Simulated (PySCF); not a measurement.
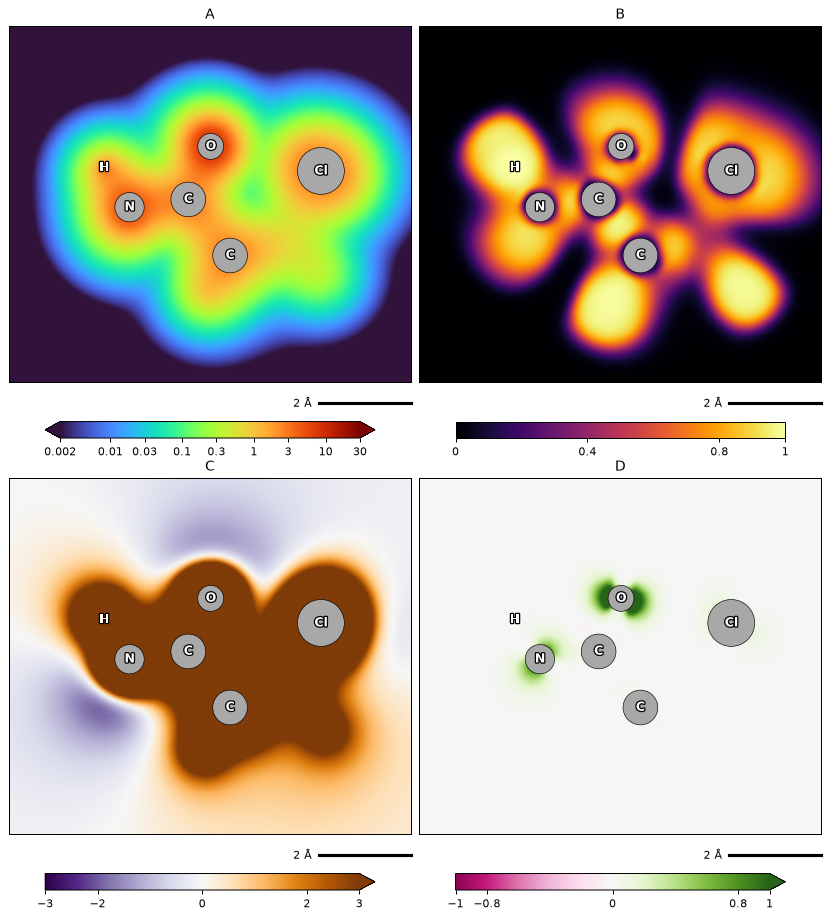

C₃H₅ClNO (SMILES [NH]C(=O)CCCl) (doublet): 4 fields on the plane of atoms C2, N1 and H7, with unlabelled colour scales. Grey discs cover the atomic cores.

Geometry: GFN2-xTB.

These are results of UKS B3LYP, pcH-1 on C Cl H N O, non-relativistic, mean-field spin-orbit, GIAO (PySCF), not measurements.

```xyz
11

N     2.0532    0.3506    0.7333
C     1.0149   -0.2174    0.2268
O     1.1367   -1.2264   -0.5019
C    -0.3623    0.3432    0.5406
C    -1.2775    0.1319   -0.6521
Cl   -1.2051   -1.5818   -1.1576
H     2.9407   -0.0819    0.5014
H    -0.2752    1.4008    0.7851
H    -0.7431   -0.1910    1.4143
H    -2.3171    0.3473   -0.4078
H    -0.9597    0.7276   -1.5082
```

### Match the panels to the quantities (electron density, electron localisation function, electrostatic potential and spin density).

Panel A: electron density. Panel B: electron localisation function. Panel C: electrostatic potential (strongly positive close to the atoms, with negative regions outside electron-rich atoms). Panel D: spin density (confined to the atoms that carry the unpaired spin). From the grid: C–O (1.25 Å): the density is about 3 e/Å³ at the midpoint; the ELF peaks at about 0.90 between the atoms; a polar covalent bond. C–N (1.29 Å): the density is about 2.6 e/Å³ at the midpoint; the ELF peaks at about 0.90 between the atoms (a covalent bond).

Run time: the PySCF run behind this (11 atoms in its input) took 43 s of wall time on one thread of Arm Neoverse V2, with a peak memory of 0.74 GiB. The host was shared, so the time is rough.
